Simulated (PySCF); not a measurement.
# CH$_{5}$NOSi: NMR shielding calculation

- system: CH$_{5}$NOSi, SMILES NC(=O)[SiH3]
- method: GIAO HF/def2-SVPD NMR shielding, non-relativistic, IEF-PCM dichloromethane (PySCF 2.14.0)

The geometry comes from this level: GFN2-xTB. It belongs to a series of runs on one base structure; here: solvent dichloromethane; HF/def2-SVPD; aux def2-qzvpp-jkfit. Figures and captions count atoms from 1; the log counts them from 0 in places.

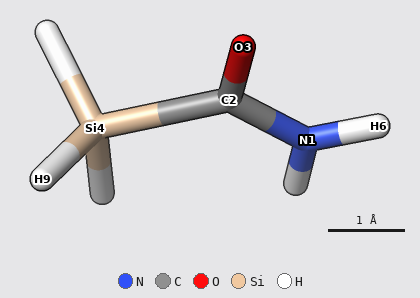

The structure (stick view, seen at a tilt; atoms are numbered from 1 in the order of the input). Bond lengths as drawn: C–N 1.35 Å, C–O 1.22 Å, C–Si 1.92 Å, H–N 1.00 to 1.01 Å and H–Si 1.46 to 1.47 Å.

## The input
```
{"job": {"kind": "nmr", "xc": "HF", "basis": "def2-SVPD", "solvent": "dichloromethane", "pop": false, "scf": {"aux": "def2-qzvpp-jkfit"}}, "charge": 0, "multiplicity": 1}
N     -1.450137    -0.256690    -0.431055
C     -0.549194     0.051981     0.529780
O     -0.894999     0.258457     1.677691
Si     1.303310     0.157224     0.035544
H     -1.174021    -0.428266    -1.380706
H     -2.429773    -0.317357    -0.194079
H      1.405598    -0.138013    -1.399599
H      2.035012    -0.832521     0.819264
H      1.767765     1.511179     0.317980
```

The first line tells a small driver script what to run in PySCF; the rest is the geometry in Å.

Hardware: 1 CPU thread, shared host.

Launched with:
```bash
OMP_NUM_THREADS=1 python <driver script> task.json out
```

## Log
```
final grid: 72200 points
cycle   1  E = -458.7047034482  dE =  4.922e-01  |g| = 7.066e-01  |ddm| = 3.140e+00
cycle   2  E = -458.7766437017  dE = -7.194e-02  |g| = 5.349e-01  |ddm| = 1.259e+00
cycle   3  E = -458.8298598312  dE = -5.322e-02  |g| = 6.103e-02  |ddm| = 5.372e-01
cycle   4  E = -458.8317875276  dE = -1.928e-03  |g| = 1.866e-02  |ddm| = 1.953e-01
cycle   5  E = -458.8319749730  dE = -1.874e-04  |g| = 6.940e-03  |ddm| = 5.070e-02
cycle   6  E = -458.8320170128  dE = -4.204e-05  |g| = 3.317e-03  |ddm| = 2.236e-02
cycle   7  E = -458.8320255949  dE = -8.582e-06  |g| = 1.181e-03  |ddm| = 8.950e-03
cycle   8  E = -458.8320267284  dE = -1.133e-06  |g| = 4.038e-04  |ddm| = 3.282e-03
cycle   9  E = -458.8320268559  dE = -1.275e-07  |g| = 9.376e-05  |ddm| = 1.218e-03
cycle  10  E = -458.8320268642  dE = -8.310e-09  |g| = 2.196e-05  |ddm| = 4.489e-04
cycle  11  E = -458.8320268646  dE = -4.176e-10  |g| = 5.507e-06  |ddm| = 1.147e-04
converged SCF energy = -458.8320268646

GIAO shielding tensors (ppm)
atom      isotropic    diamagn.    paramagn.     s11        s22        s33       span
  0 N      152.098     295.705    -143.607     24.998    181.793    249.503    224.504
  1 C        9.087     246.620    -237.533    -76.547    -25.707    129.515    206.062
  2 O      -43.630     386.869    -430.499   -391.391   -120.570    381.071    772.462
  3 Si     512.711     879.158    -366.447    497.615    510.064    530.454     32.839
  4 H       26.073      34.933      -8.860     22.052     25.378     30.789      8.737
  5 H       26.263      33.893      -7.630     22.160     22.634     33.994     11.834
  6 H       28.293      29.385      -1.091     24.932     27.326     32.621      7.689
  7 H       28.327      28.238       0.089     25.715     26.430     32.835      7.121
  8 H       28.330      28.241       0.089     25.717     26.434     32.839      7.122
```

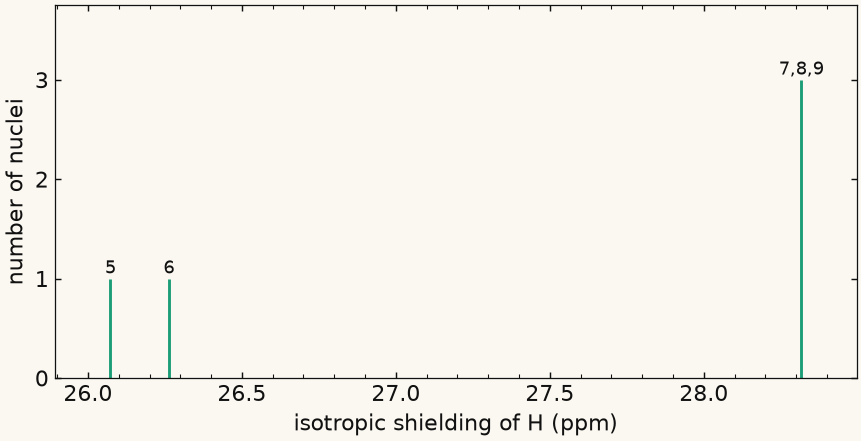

Isotropic shieldings of the hydrogen nuclei in this fixed geometry, labelled by atom number; shielding grows to the right, so chemical shift grows to the left. The least shielded is H5 (26.1 ppm), the most shielded H9 (28.3 ppm).

## Results in brief

```csv
quantity,value
outcome,converged
total energy,−458.832027 hartree
HOMO,−11.13 eV
LUMO,2.37 eV
dipole moment,5.10 D
"isotropic shielding, N",152.1 ppm
"isotropic shielding, C",9.1 ppm
"isotropic shielding, O",−43.6 ppm
"isotropic shielding, Si",512.7 ppm
"isotropic shielding, H",26.1 to 28.3 ppm
wall time,2.3 s
peak memory,0.53 GiB
```

## Notes

Settings chosen away from the usual ones: solvent dichloromethane; HF/def2-SVPD; aux def2-qzvpp-jkfit.

Hardware: one thread of Arm Neoverse V2. The machine was shared with other jobs.
